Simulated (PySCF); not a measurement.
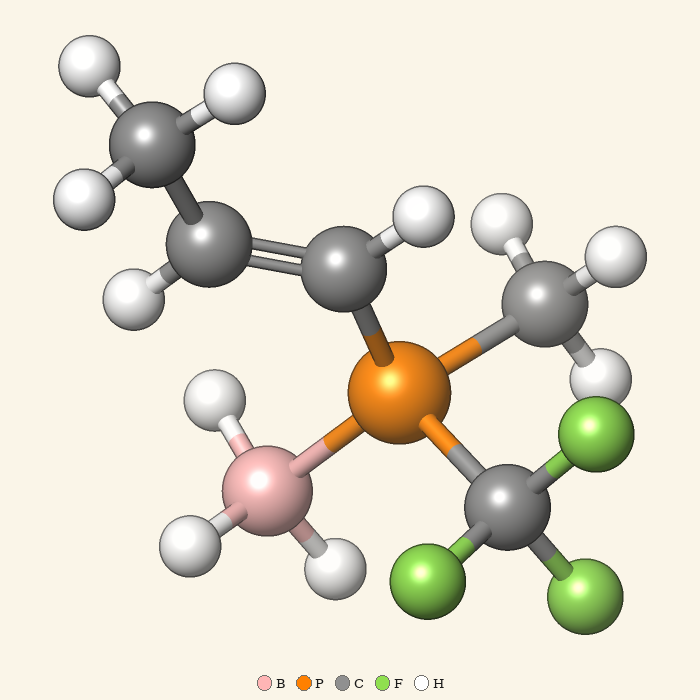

The computed structure is the end point of a GFN2-xTB optimisation. No frequency run is at hand to confirm it as a minimum. Level of theory: PBE0/pcSseg-1, gas phase (PySCF 2.14.0).

**Give the LUMO energy (Kohn–Sham orbital) at this level.**

−1.01 eV.

**What is the HOMO energy (Kohn–Sham orbital)?**

−8.40 eV.

**What is the dipole moment?**

4.81 D.

The geometry is semi-empirical. Around B, P such bond lengths and angles can be off by a tenth of an ångström or more and by several degrees, and values that hang on the shape move with them.

Run time: the PBE0/pcSseg-1 NMR shielding run behind this (21 atoms in its input) took 57 s of wall time on one thread (processor not recorded).
